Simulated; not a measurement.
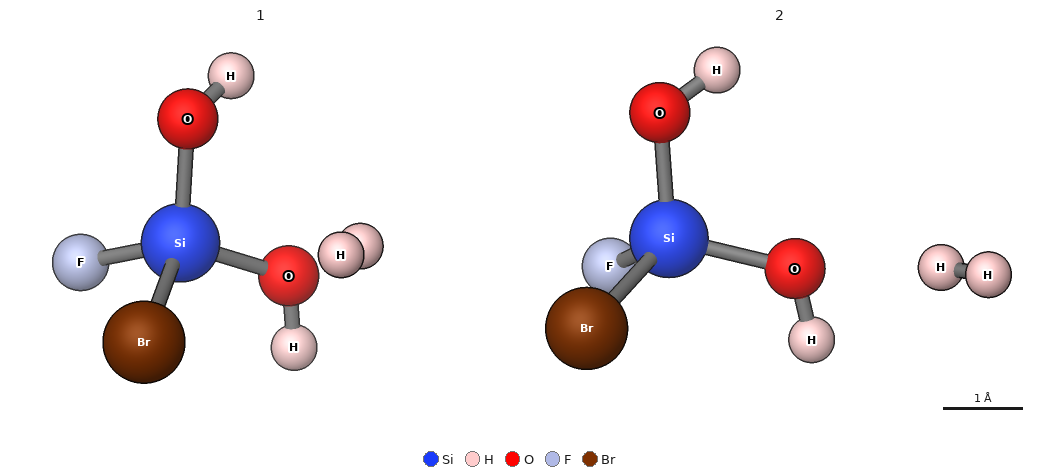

Two geometries of SiH₄O₂BrF, drawn at one scale. One is the start of a relaxation, the other its converged end. The picture is a ball-and-stick view, seen from a free direction.

The calculation used RKS PBE/def2-SVP. Set-up: no spin polarisation; force threshold 0.03 eV/Å; at most 50 steps.

**Which of the two is the end point?**

Structure 2 is the relaxed one. The run was meant to prepare an end point of a later path (reaction) calculation, from a guessed geometry; whether the relaxed structure still is that end point isn't judged here. The energy falls by 0.272 eV in 18 accepted moves (21 points after the start). The largest force component goes from 1.6 to 0.023 eV/Å. The line search rejected the trial steps at points 4, 9, 18 of the run, counted from 0. The forces were under the threshold at step 8 (counted from 0), but the run went on from there. The largest move after the best rigid fit is that of an H atom, 1.66 Å. By element the largest moves are H 1.66 Å, Br 1.05 Å, O 0.64 Å, F 0.53 Å, Si 0.41 Å. Among the contacts that change: Br–Si 2.281 → 2.210 Å, H–H 0.721 → 0.770 Å, O–Si 1.654 → 1.660 Å. Among the angles between lasting bonds that change: F–Si–Br 104.1° → 106.3°. Cost: 27 s on 4 threads of Intel(R) Xeon(R) Platinum 8259CL CPU @ 2.50GHz (Skylake/Cascade Lake), with other jobs on the host, peak memory 0.19 GiB.

Limits of the set-up: the start holds two separate molecules, 2.4 Å apart at their closest, whose relative position is a soft coordinate and is computed without a dispersion correction.
